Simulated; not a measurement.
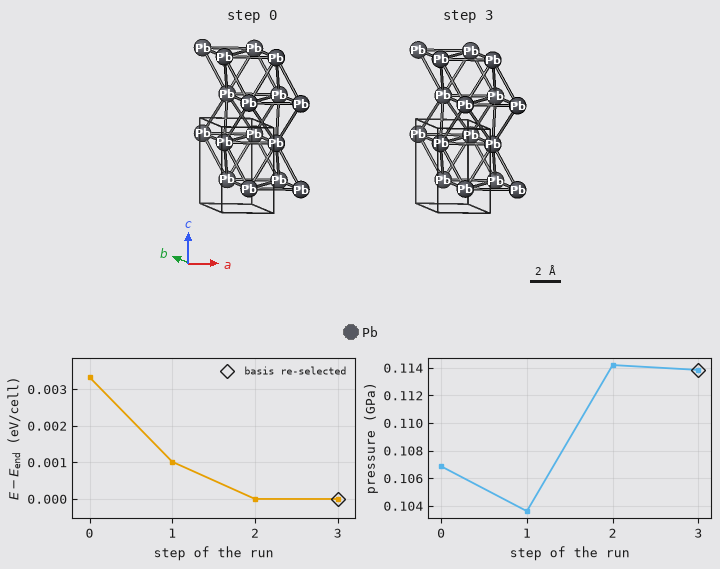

First and last geometry of a relaxation of crystalline Pb (built on the hcp type), with the history of the run. Style: ball-and-stick. Shown: the cell of the calculation, repeated 2 × 2 × 2 with one cell outlined, from a free direction.

Level of theory: DFT PBE, spin-orbit coupling, plane waves, PAW. Settings: plane-wave cutoff 420 eV; k-point mesh 14 × 14 × 8; occupations gaussian; smearing width 0.05 eV; spin-orbit; cell relaxed at fixed volume; force threshold 0.02 eV/Å; at most 40 steps.

Question: Did the run converge, and what did it change?

Answer: It converged. The energy falls by 3.3 meV per cell of the calculation in 2 accepted moves (3 points after the start). All forces vanish by symmetry, so only the cell relaxes. Pressure: 0.11 GPa at the start and 0.11 GPa at the end. At 1 point the geometry stayed and the basis and grid were re-selected for the new cell (energy shift of less than 0.05 meV per cell of the calculation at most each time). No atom moves by more than 0.005 Å relative to the cell. The drawn cell changes at constant volume: a = b 3.531 → 3.561 Å (+0.8 %), c 5.924 → 5.826 Å (−1.7 %). Some distances before and after: Pb–Pb 3.596 → 3.565 Å, Pb–Pb 3.531 → 3.561 Å. The space group stays P6_3/mmc (No. 194). The run took about 5 core-minutes on a shared host.

| step | E − E(0), meV/atom | pressure, GPa | note |
| --- | --- | --- | --- |
| 0 | 0.00 | 0.11 |  |
| 1 | -1.16 | 0.10 |  |
| 2 | -1.67 | 0.11 |  |
| 3 | -1.67 | 0.11 | same geometry, new basis |
